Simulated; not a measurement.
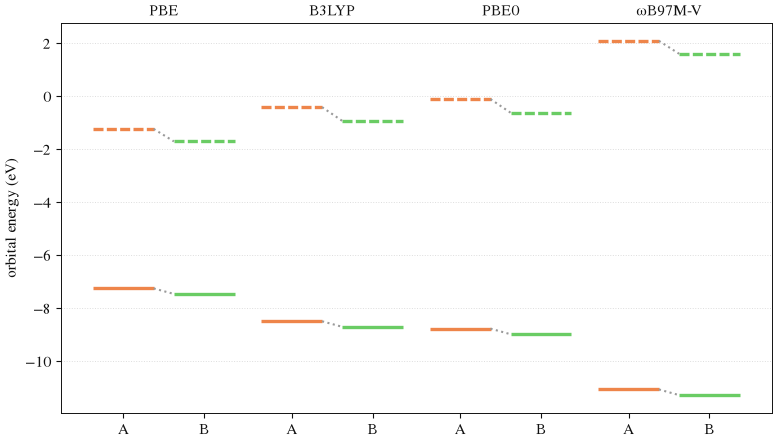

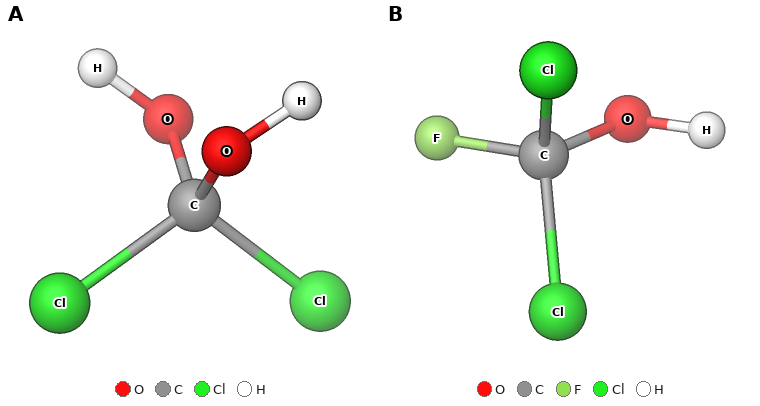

One change: A, CH₂Cl₂O₂ (SMILES OC(O)(Cl)Cl), becomes B, CHCl₂FO (SMILES OC(F)(Cl)Cl). OH on C is replaced by F. HOMO (solid) and LUMO (dashed) computed in def2-TZVPP at PBE0-D4/def2-TZVP geometries, both minima by their frequencies, gas phase. Empty levels above zero depend strongly on the basis.

What does the change do to HOMO and LUMO?

Answer. PBE: the HOMO falls by 0.21 eV, the LUMO falls by 0.47 eV, and the separation goes from 6.02 to 5.75 eV. B3LYP: the HOMO falls by 0.21 eV, the LUMO falls by 0.52 eV, and the separation goes from 8.08 to 7.77 eV. PBE0: the HOMO falls by 0.21 eV, the LUMO falls by 0.52 eV, and the separation goes from 8.66 to 8.36 eV. ωB97M-V: the HOMO falls by 0.21 eV, the LUMO falls by 0.49 eV, and the separation goes from 13.15 to 12.88 eV.

Do the functionals agree on the effect?

Answer. They agree on the direction for both levels; the HOMO shift lies between −0.21 and −0.21 eV and the LUMO shift between −0.52 and −0.47 eV, while the separations themselves differ by up to 7.1 eV between functionals.
